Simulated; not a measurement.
# TiO2 monolayer (2H): following an unstable mode, part 2 of 2

Which phase does TiO2 monolayer (2H) fall into along its unstable mode, and how much energy does it gain?

DFT PBE, scalar-relativistic, plane waves, PAW.

So far, highest frequency on the path or at a solved wavevector (cm⁻¹): step 2 (the dispersion) 718. Also lowest frequency on the path (cm⁻¹): step 2 -301.

## (5) Energy along the mode, all amplitudes (two of the runs are shown above)

An imaginary frequency means negative curvature, so the energy should fall and then rise again as anharmonic terms take over.

Numbers from this step:

```yaml
depth_at_the_lowest_point_sampled: 35.17 meV/atom
largest_atomic_shift_at_that_point: 0.22 Å
```

Table of energy from the parent by largest atomic shift:

```csv
largest atomic shift (Å),energy from the parent (meV/atom)
0.000,0
0.040,-2.90
0.080,-10.5
0.140,-25.0
0.220,-35.2
0.320,-6.91
0.450,139
```

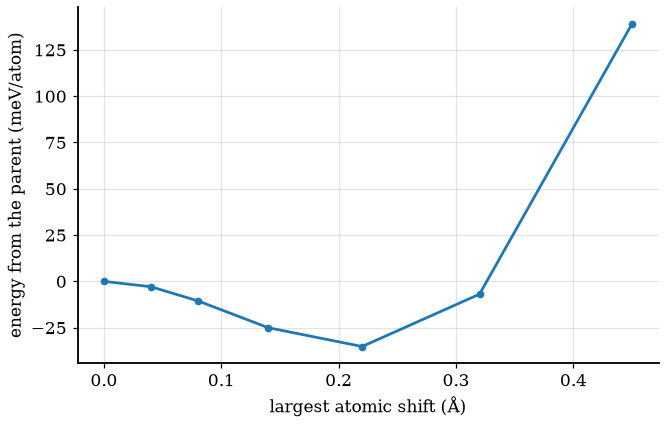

Energy from the parent against largest atomic shift.

Displacement at unit largest shift by atom:

```csv
atom,x (Å),y (Å),z (Å),size
Ti1,0.00,0.00,0.00,0.00
Ti2,0.00,0.00,-1.00,1.00
Ti3,0.00,0.00,1.00,1.00
O4,-0.15,-0.26,0.00,0.30
O5,0.30,0.00,0.00,0.30
O6,-0.15,0.26,0.00,0.30
O7,0.15,0.26,0.00,0.30
O8,-0.30,0.00,0.00,0.30
O9,0.15,-0.26,0.00,0.30
```

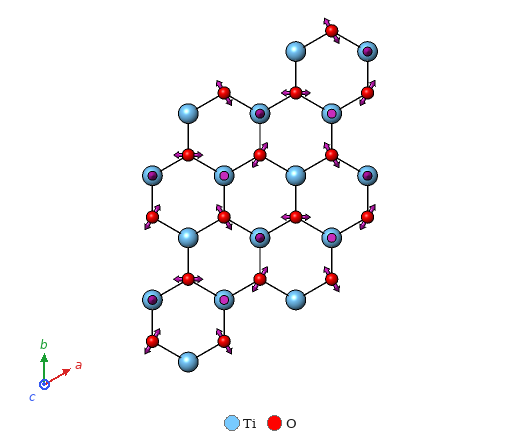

Displacement at unit largest shift as arrows, the longest 1 Å. 2×2×1 cells are drawn. Some periodic images of atoms are drawn too.

The lowest of the steps tried is at 0.22 Å, 35.2 meV/atom below the parent; the bottom of the well need not coincide with a step.

## (6) Relaxation from the frozen mode

Starting from the lowest point found, all atoms and the cell are let go, so that strain and other modes of the same symmetry can join in.

input.yaml reads:

```yaml
crystal:
  lattice:
    - [-4.32300779, -2.4958897113, 0.0]
    - [-4.32300779, 2.4958897113, 0.0]
    - [0.0, 0.0, -28.7]
  atoms:
    - { symbol: Ti, position: [0.3333333333, 0.0, 0.6515679443] }
    - { symbol: Ti, position: [0.0, 0.6666666667, 0.6592334495] }
    - { symbol: Ti, position: [0.6666666667, 0.3333333333, 0.643902439] }
    - { symbol: O, position: [0.3488434613, 0.6589116027, 0.6123154583] }
    - { symbol: O, position: [-0.0077547826, 0.3255780982, 0.6123154955] }
    - { symbol: O, position: [0.658911884, 1.0155100178, 0.6123154212] }
    - { symbol: O, position: [0.3178232054, 0.6744217306, 0.6908204302] }
    - { symbol: O, position: [0.0077547826, 0.3410885685, 0.6908204673] }
    - { symbol: O, position: [0.6744214493, 0.9844899822, 0.6908203931] }
  periodic: [true, true, false]
kpoints:
  mp_grid: { grid: [6, 6, 1] }
hamiltonian:
  xc: pbe
scf:
  occupations: { method: fixed }
output:
  forces: true
  stress: true
  eigenvalues: true
relax:
  adjacent_minimum: "off"
  f_tol: 0.002
  max_steps: 120
  cell: { stress_2d_tol: 0.005 }
```

Launch:

```console
dft run input.yaml --threads 8 --pin off --max-ram 14336MiB --backend cpu --events-out ev --progress --plain --runs-dir out
```

Numbers of over 12 decimals in the logs are rounded to 6 here.

Output:

```text
[...]
Crystal: 9 atoms, lattice volume = 619.332 Å³
Basis set: ecut = 420 eV, 12149 PW (Γ), exchange–correlation on 72×72×384 points (8 copies of the dense FFT grid, shifted against one another)
Bands: 45, of which v1, the nominal top of the filled ones, is band 36 counted from 1 (35 counted from 0)
Symmetry: 6 space group operations
[...]
k-points: 7 of 36 (time reversal used)
[...]
SCF iter   1: F=—  HF=-10911.202190 eV  |F-HF|=—  |Δ(HF+E_count)|=         —  Δρ=4.27e-3  dr2=6.67e-2  ethr=1.77e-3  ⟨swp⟩=7.6  Hψ=1637  notcnv=0  defer=48
[...]
SCF iter  11: F=-10911.186638 eV  HF=-10911.186638 eV  |F-HF|=4.18e-11  |Δ(HF+E_count)|=  3.33e-10  Δρ=4.83e-8  dr2=1.54e-11  ethr=1.00e-12  ⟨swp⟩=2.4  Hψ=843  notcnv=0
SCF 1 converged in 11 iterations: F = -10911.186638 eV  dr2 = 1.54e-11
[...]
relax step   1: F+E_penalty+E_count = -10911.18663837 eV  Δ(F+E_penalty+E_count) = +0.000e0 eV  max|allowed force component| = 7.138e-1 eV/Å  Δτ_max = 0.0000 Å  P = +2.685 N/m  Ω = 619.332 Å³  fix = [c, alpha, beta]  reactions: c +0.000 N/m  (11 SCF iters, dr2 threshold 1.00e-7 eV, accepted)
Crystal: 9 atoms, lattice volume = 624.235 Å³
Basis set: ecut = 420 eV, 12305 PW (Γ), exchange–correlation on 72×72×384 points (8 copies of the dense FFT grid, shifted against one another)
[...]
iter 1 solved again at ethr=2.36e-4 eV; its pass at ethr=3.10e-3 eV (dr2=1.70e-1 eV) is discarded
[...]
SCF iter   8: F=-10911.379719 eV  HF=-10911.379719 eV  |F-HF|=2.27e-7  |Δ(HF+E_count)|=   1.39e-6  Δρ=1.02e-5  dr2=3.21e-7  ethr=1.25e-9  ⟨swp⟩=30.6  Hψ=3072  notcnv=0
SCF 2 converged in 8 iterations: F = -10911.379719 eV  dr2 = 3.21e-7
relax step   2: F+E_penalty+E_count = -10911.37971926 eV  Δ(F+E_penalty+E_count) = -1.931e-1 eV  max|allowed force component| = 4.555e-1 eV/Å  Δτ_max = 0.0679 Å  P = +0.530 N/m  Ω = 624.235 Å³  energy of the carried Pulay correction = -3.423e-3 eV  fix = [c, alpha, beta]  reactions: c +0.000 N/m  (8 SCF iters, dr2 threshold 9.00e-7 eV, accepted)
Crystal: 9 atoms, lattice volume = 621.584 Å³
Basis set: ecut = 420 eV, 12233 PW (Γ), exchange–correlation on 72×72×384 points (8 copies of the dense FFT grid, shifted against one another)
[...]
SCF iter   8: F=-10911.434865 eV  HF=-10911.434865 eV  |F-HF|=1.51e-7  |Δ(HF+E_count)|=   1.71e-6  Δρ=9.64e-6  dr2=4.25e-7  ethr=1.25e-9  ⟨swp⟩=29.3  Hψ=2948  notcnv=0
SCF 3 converged in 8 iterations: F = -10911.434865 eV  dr2 = 4.25e-7
relax step   3: F+E_penalty+E_count = -10911.43486459 eV  Δ(F+E_penalty+E_count) = -5.515e-2 eV  max|allowed force component| = 1.415e-1 eV/Å  Δτ_max = 0.0923 Å  P = -0.254 N/m  Ω = 621.584 Å³  energy of the carried Pulay correction = -1.576e-3 eV  fix = [c, alpha, beta]  reactions: c -0.000 N/m  (8 SCF iters, dr2 threshold 9.00e-7 eV, accepted)
[... from here on, the SCF cycles and remarks between the steps are left out ...]
relax step   4: F+E_penalty+E_count = -10911.44287160 eV  Δ(F+E_penalty+E_count) = -8.007e-3 eV  max|allowed force component| = 3.568e-2 eV/Å  Δτ_max = 0.0245 Å  P = +0.319 N/m  Ω = 622.887 Å³  energy of the carried Pulay correction = -2.486e-3 eV  fix = [c, alpha, beta]  reactions: c +0.000 N/m  (9 SCF iters, dr2 threshold 9.00e-7 eV, accepted)
relax step   5: F+E_penalty+E_count = -10911.44251174 eV  Δ(F+E_penalty+E_count) = +3.599e-4 eV  max|allowed force component| = 4.667e-2 eV/Å  Δτ_max = 0.0047 Å  P = +0.154 N/m  Ω = 623.821 Å³  energy of the carried Pulay correction = -3.136e-3 eV  fix = [c, alpha, beta]  reactions: c +0.000 N/m  (6 SCF iters, dr2 threshold 1.69e-7 eV, accepted)
relax step   6: F+E_penalty+E_count = -10911.44188259 eV  Δ(F+E_penalty+E_count) = +6.291e-4 eV  max|allowed force component| = 9.406e-3 eV/Å  Δτ_max = 0.0057 Å  P = -0.098 N/m  Ω = 625.553 Å³  energy of the carried Pulay correction = -4.339e-3 eV  fix = [c, alpha, beta]  reactions: c -0.000 N/m  (7 SCF iters, dr2 threshold 1.36e-7 eV, accepted)
relax step   7: F+E_penalty+E_count = -10911.44238619 eV  Δ(F+E_penalty+E_count) = -5.036e-4 eV  max|allowed force component| = 3.083e-3 eV/Å  Δτ_max = 0.0012 Å  P = +0.014 N/m  Ω = 624.924 Å³  energy of the carried Pulay correction = -3.903e-3 eV  fix = [c, alpha, beta]  reactions: c +0.000 N/m  (7 SCF iters, dr2 threshold 1.59e-8 eV, accepted)
relax step   8: F+E_penalty+E_count = -10911.44235393 eV  Δ(F+E_penalty+E_count) = +3.226e-5 eV  max|allowed force component| = 2.267e-4 eV/Å  Δτ_max = 0.0002 Å  P = -0.001 N/m  Ω = 624.973 Å³  energy of the carried Pulay correction = -3.937e-3 eV  fix = [c, alpha, beta]  reactions: c -0.000 N/m  (7 SCF iters, dr2 threshold 5.94e-10 eV, accepted)
relax step   9: F+E_penalty+E_count = -10911.44664051 eV  Δ(F+E_penalty+E_count) = -4.287e-3 eV  max|allowed force component| = 2.303e-4 eV/Å  Δτ_max = 0.0000 Å  P = +0.041 N/m  Ω = 624.973 Å³  fix = [c, alpha, beta]  reactions: c +0.000 N/m  stress off target by 4.13e-2 N/m on what of the cell is left free  SCF on the basis re-selected at this cell (its energy is not comparable with the rows above)  (10 SCF iters)
relax step  10: F+E_penalty+E_count = -10911.44645452 eV  Δ(F+E_penalty+E_count) = +1.860e-4 eV  max|allowed force component| = 1.452e-4 eV/Å  Δτ_max = 0.0006 Å  P = +0.003 N/m  Ω = 625.261 Å³  energy of the carried Pulay correction = -2.000e-4 eV  fix = [c, alpha, beta]  reactions: c +0.000 N/m  (7 SCF iters, dr2 threshold 2.85e-9 eV, accepted)
[...]
SCF iter   8: F=-10911.446677 eV  HF=-10911.446677 eV  |F-HF|=6.26e-10  |Δ(HF+E_count)|=  5.46e-10  Δρ=5.20e-9  dr2=1.56e-13  ethr=1.00e-12  ⟨swp⟩=22.7  Hψ=2480  notcnv=0
SCF 11 converged in 8 iterations: F = -10911.446677 eV  dr2 = 1.56e-13
relax step  11: F+E_penalty+E_count = -10911.44667709 eV  Δ(F+E_penalty+E_count) = -2.226e-4 eV  max|allowed force component| = 1.423e-4 eV/Å  Δτ_max = 0.0000 Å  P = +0.004 N/m  Ω = 625.261 Å³  fix = [c, alpha, beta]  reactions: c +0.000 N/m  stress off target by 3.85e-3 N/m on what of the cell is left free  SCF on the basis re-selected at this cell (its energy is not comparable with the rows above)  (8 SCF iters)
[...]
SCF converged after 8 iterations
Free energy (F): -10911.446677 eV
[...]
Internal energy: -10911.446677 eV  (E = F + TS)
E sigma→0 (E₀):  -10911.446677 eV
Fermi energy:    -8.323796 eV
[...]
--- Forces (eV/Å), atoms counted from 1 ---
  atom   1  Ti     0.00000000     0.00000000     0.00000000
  atom   2  Ti     0.00000000     0.00000000    -0.00014228
  atom   3  Ti     0.00000000     0.00000000     0.00014228
  atom   4  O     -0.00008168    -0.00003825    -0.00000656
  atom   5  O      0.00007396    -0.00005161    -0.00000656
  atom   6  O      0.00000771     0.00008986    -0.00000656
  atom   7  O     -0.00000771     0.00008986     0.00000656
  atom   8  O     -0.00007396    -0.00005161     0.00000656
  atom   9  O      0.00008168    -0.00003825     0.00000656
  max |Σ_I F_I| component: 1.36e-17 eV/Å
--- 2D stress c σ (N/m, compression-positive) ---
        0.003852       0.000000       0.000000
        0.000000       0.003852      -0.000000
        0.000000      -0.000000       0.000000
  P = ½ c Tr σ = 0.0039 N/m
--- Band table (eV; the first three rows and the last of 7) ---
  k-point 0: bands = [... 32 lower, -9.9881, -9.1910, -8.5383, -8.5383, -6.0155, -6.0155, -5.2328, -4.6658, ... 5 higher]
  k-point 1: bands = [... 32 lower, -10.0228, -9.0849, -8.5365, -8.4637, -6.2583, -6.0670, -5.0920, -4.8340, ... 5 higher]
  k-point 2: bands = [... 32 lower, -9.7624, -8.9421, -8.5486, -8.3813, -6.3782, -5.9756, -5.4719, -4.9208, ... 5 higher]
  k-point 6: bands = [... 32 lower, -10.0099, -8.7806, -8.7806, -8.3238, -6.2340, -5.7998, -5.7998, -4.6631, ... 5 higher]
--- Relaxed structure (9 steps of the walk, 9 accepted, 2 SCFs on fresh bases) ---
  F+E_penalty+E_count = -10911.44667709 eV   max|allowed force component| = 1.423e-4 eV/Å   (the final SCF, on the basis selected at the relaxed cell)
  cell:  # Å, volume = 625.2610 Å³
    - [-4.343652, -2.507809, 0]
    - [-4.343652, 2.507809, 0]
    - [0, 0, -28.7]
  atoms:
    - { symbol: Ti, position: [0.333333, -2.7755575615628914e-17, 0.651568] }
    - { symbol: Ti, position: [-5.551115123125783e-17, 0.666667, 0.664841] }
    - { symbol: Ti, position: [0.666667, 0.333333, 0.638295] }
    - { symbol: O, position: [0.332945, 0.673739, 0.611786] }
    - { symbol: O, position: [0.00707262, 0.326649, 0.611786] }
    - { symbol: O, position: [0.659983, 0.999611, 0.611786] }
    - { symbol: O, position: [0.333722, 0.673351, 0.691349] }
    - { symbol: O, position: [0.00668393, 0.326261, 0.691349] }
    - { symbol: O, position: [0.659594, 1.000389, 0.691349] }
```

The job ended after 40 s (8 threads of Arm Neoverse V1, shared host; peak memory 1.3 GiB; 5.1 min of CPU time).

The steps of the relaxation:

```csv
step,energy less that of the first step (eV),largest force component (eV/Å),volume (Å³)
1,0.0000,0.7138,619.33
2,-0.1931,0.4555,624.23
3,-0.2482,0.1415,621.58
4,-0.2562,0.0357,622.89
5,-0.2559,0.0467,623.82
6,-0.2552,0.0094,625.55
7,-0.2557,0.0031,624.92
8,-0.2557,0.0002,624.97
9*,-0.2600,0.0002,624.97
10,-0.2598,0.0001,625.26
11*,-0.2600,0.0001,625.26
```

Relaxation steps marked * repeat the geometry before them on a plane-wave basis chosen anew for their cell, so energy and pressure can jump there.

Forces are held to the 6 operations that the run works with; a distortion that breaks them can't arise in this run.

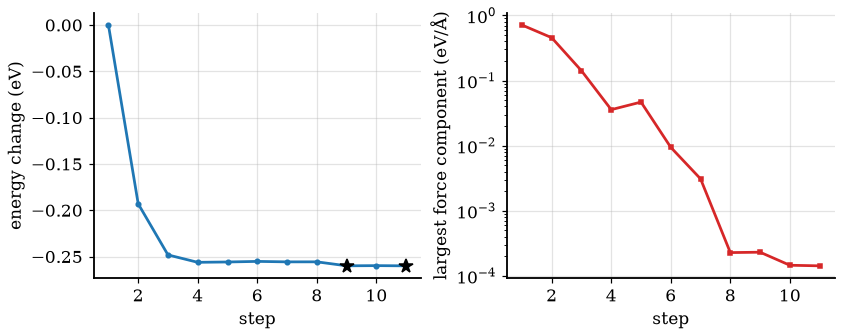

Energy and largest force along the relaxation. Stars mark steps on a basis chosen anew.

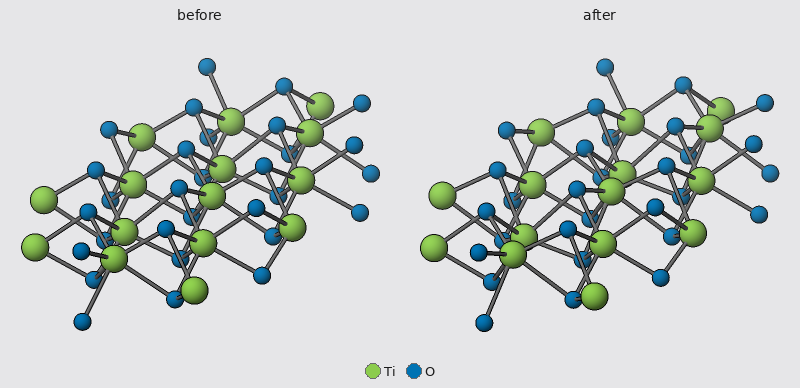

The structure before and after the relaxation, drawn at the same scale.

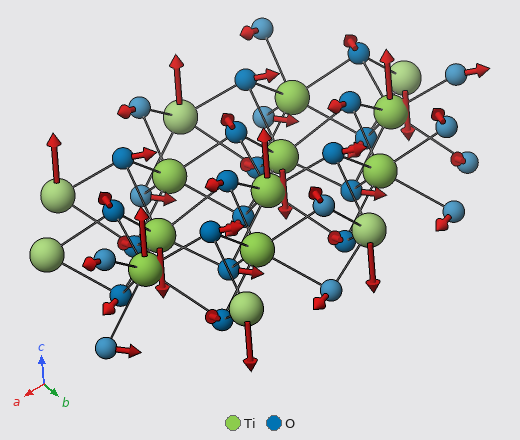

Displacements in the relaxation, exaggerated, measured against the changing cell; the longest in the cell stands for 0.16 Å. 2×1×1 cells are drawn. Some periodic images of atoms are drawn too.

```csv
cell as run,before,after,change
a (Å),4.992,5.016,+0.5 %
b (Å),4.992,5.016,+0.5 %
```

The atoms that moved most (Å, along periodic axes as changes of fractional coordinates times the final cell, across vacuum about the mean position):

```csv
atom,dx,dy,dz,length
Ti3,0.000,0.000,0.161,0.161
Ti2,0.000,0.000,-0.161,0.161
O4,0.005,0.077,0.015,0.079
O7,-0.064,-0.043,-0.015,0.079
O6,0.064,-0.043,0.015,0.079
O8,0.069,-0.034,-0.015,0.079
O5,-0.069,-0.034,0.015,0.079
O9,-0.005,0.077,-0.015,0.079
```

This step gave:

```
gap on the k-mesh : 1.946 eV
area per atom     : 2.421 Å²
```

The distorted start has space group P321; the relaxation ends in P321.

## (7) The new phase in its own primitive cell

The relaxed structure is symmetrised, reduced to its primitive cell and relaxed tightly, as its phonons need.

input.yaml reads:

```yaml
crystal:
  lattice:
    - [-4.3436522543, -2.5078087983, 0.0]
    - [-4.3436522543, 2.5078087983, 0.0]
    - [0.0, 0.0, -28.7]
  atoms:
    - { symbol: Ti, position: [0.3333333333, 0.0, 0.6515679443] }
    - { symbol: Ti, position: [0.0, 0.6666666667, 0.6648411074] }
    - { symbol: Ti, position: [0.6666666667, 0.3333333333, 0.6382947811] }
    - { symbol: O, position: [0.3329446494, 0.6737392855, 0.6117864316] }
    - { symbol: O, position: [0.0070726189, 0.3266493984, 0.6117864316] }
    - { symbol: O, position: [0.6599827317, 0.999611316, 0.6117864316] }
    - { symbol: O, position: [0.3337220173, 0.6733506016, 0.691349457] }
    - { symbol: O, position: [0.0066839349, 0.3262607145, 0.691349457] }
    - { symbol: O, position: [0.6595940478, 1.000388684, 0.691349457] }
  periodic: [true, true, false]
kpoints:
  mp_grid: { grid: [6, 6, 1] }
hamiltonian:
  xc: pbe
scf:
  occupations: { method: fixed }
output:
  forces: true
  stress: true
  eigenvalues: true
relax:
  adjacent_minimum: "off"
  f_tol: 0.001
  max_steps: 60
  cell: { stress_2d_tol: 0.002 }
```

Output:

```text
[...]
Crystal: 9 atoms, lattice volume = 625.261 Å³
Basis set: ecut = 420 eV, 12305 PW (Γ), exchange–correlation on 72×72×384 points (8 copies of the dense FFT grid, shifted against one another)
Bands: 45, of which v1, the nominal top of the filled ones, is band 36 counted from 1 (35 counted from 0)
Symmetry: 6 space group operations
[...]
k-points: 7 of 36 (time reversal used)
[...]
- { symbol: Ti, position: [-5.551115123125783e-17, 0.666667, 0.664841] }
    - { symbol: Ti, position: [0.666667, 0.333333, 0.638295] }
    - { symbol: O, position: [0.332952, 0.673737, 0.611787] }
    - { symbol: O, position: [0.00707062, 0.326644, 0.611787] }
    - { symbol: O, position: [0.659977, 0.999619, 0.611787] }
    - { symbol: O, position: [0.333715, 0.673356, 0.691349] }
    - { symbol: O, position: [0.00668936, 0.326263, 0.691349] }
    - { symbol: O, position: [0.659596, 1.000381, 0.691349] }
[key lines of the parts left out:]
SCF converged after 8 iterations
Free energy (F): -10911.446773 eV
Fermi energy:    -8.323528 eV
P = ½ c Tr σ = 0.0003 N/m
```

Elapsed: 12 s, on 8 threads; peak memory 1.3 GiB.

Little changed from the start: no atom moved by 0.005 Å and no cell edge by 0.1 %.

This step gave:

```yaml
gap_on_the_k_mesh: 1.945 eV
direct_gap_on_mesh: 2.003 eV
```

The largest force component left is 0.47 meV/Å, within the tolerances set.

## (8) The phases reached

The phases reached along the modes that were followed are set side by side.

Energies are those of the first relaxation, on the mesh of the frozen mode; space group, volume and gap are those of the last relaxation. Phases, by row:

```csv
mode frozen in,space group,energy from parent (meV/atom),volume (Å³/atom),gap on mesh (eV),lowest zone-centre optical mode (cm⁻¹),largest shift (Å)
parent,P-6m2,0,68.81,1.217,–,–
"q = (0, 0, 0), 301i cm⁻¹",P-3m1,-453.9,74.04,2.753,113,1.162
"q = (0, 0, 0), 301i cm⁻¹",P-4m2,-382.5,97.36,3.51,246.7,1.155
"q = (0, 0, 0), 301i cm⁻¹",P-3m1,-453.9,74.04,2.753,113,1.162
"q = (0.333, 0.333, 0), 296i cm⁻¹",P321,-64.06,69.47,1.945,–,0.381
```

## (9) Results

```yaml
unstable_mode_of_the_parent: q = (0.333, 0.333, 0), 296i cm⁻¹
depth_at_the_lowest_point_sampled: 35.2 meV/atom
largest_atomic_shift_at_that_point: 0.22 Å
space_group_reached_within_0p01_a: P321
energy_gained_over_the_parent_first_relaxation_on_the_mesh_of_the_frozen_mode: 64.1 meV/atom
area_per_atom_phase_reached: 2.42 Å²
gap_on_the_k_mesh_phase_reached: 1.95 eV
```

What this shows: Along this mode the structure falls into P321, 64.1 meV/atom below the parent. At the parent's cell the well is 35.17 meV/atom deep on the steps tried, with its lowest point at a shift of 0.22 Å. Relaxing atoms and cell changes the gain by +28.89 meV/atom against the lowest step (energies at zero smearing). The modes of the phase reached were not computed on this path. Of the 4 patterns followed to their end from this parent, this one ends 390 meV/atom above the lowest, P-3m1. Each path keeps the symmetry of its pattern, so a lower phase may lie along a pattern not tried. In a sheet or slab the interpolated bending branch near Γ is rough, since the rotational sum rule isn't imposed. The starting cell was built on a prototype and not taken from a measurement.

[Logs are printed without paths, hosts, clocks, repeated set-up lines and the standing remarks that a program may print on its own settings, such as how far it seeks lower states.]

[Hosts, paths, dates, database ids (printed as entryN), source tags and the programs' standing remarks are cut or masked in the printed files.]
